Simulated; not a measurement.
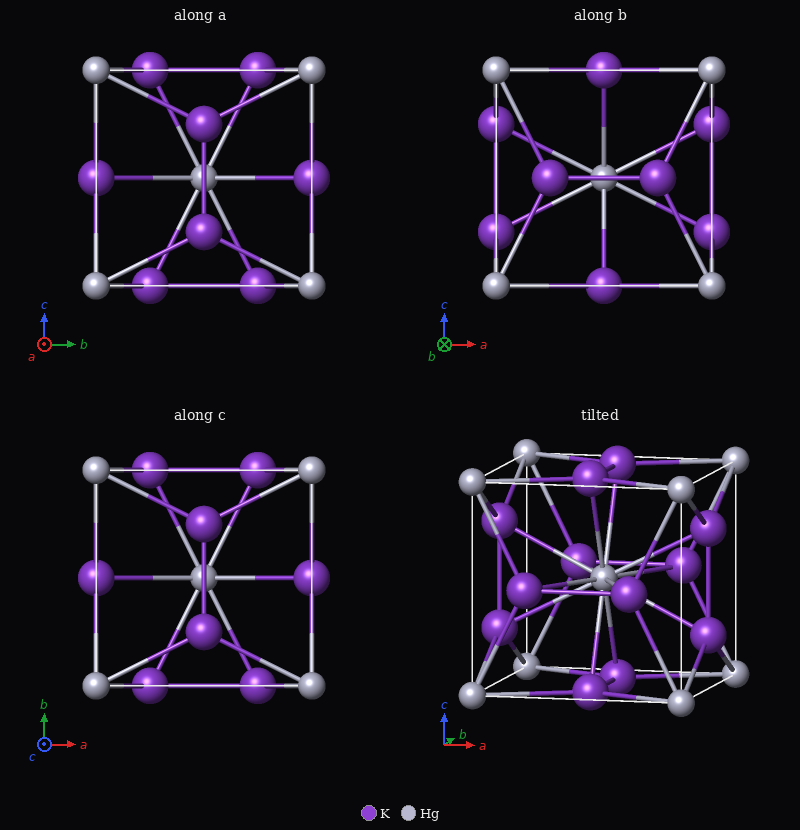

The figure gives a ball-and-stick picture of the atoms, viewed along the a axis, along the b axis, along the c axis and slightly off an axis. The wireframe shows the conventional unit cell.

Lattice parameters: a = 7.4583 Å, b = 7.4583 Å, c = 7.4583 Å, α = 90.000°, β = 90.000°, γ = 90.000°.

Q: From the views, write a CIF with its space group and independent sites.

A:
```cif
data_structure
_symmetry_space_group_name_H-M 'P m -3 n'
_symmetry_Int_Tables_number 223
_cell_length_a 7.4583
_cell_length_b 7.4583
_cell_length_c 7.4583
_cell_angle_alpha 90.000
_cell_angle_beta 90.000
_cell_angle_gamma 90.000
_cell_volume 414.88
loop_
_atom_site_label
_atom_site_type_symbol
_atom_site_symmetry_multiplicity
_atom_site_Wyckoff_symbol
_atom_site_fract_x
_atom_site_fract_y
_atom_site_fract_z
_atom_site_occupancy
K1 K 6 c 0.0000 0.5000 0.2500 1
Hg1 Hg 2 a 0.0000 0.0000 0.0000 1
```

Starting structure: a structure type filled with these elements by a generator (whether the compound takes this form wasn't checked). Earlier steps of the study may have refined or changed the cell and positions. An electronic-structure calculation with the program was run on it.

Time and hardware: the PBE single point behind this (8 atoms in its input) took 13 s of wall time on one thread of Arm Neoverse V2, with a peak memory of 0.6 GiB. Launch command: `dft run input.yaml --threads 1 --pin off --max-ram 2560MiB --backend cpu --events-out ev --progress --plain --runs-dir out`. The host was shared, so the time is rough. The program was a development build.
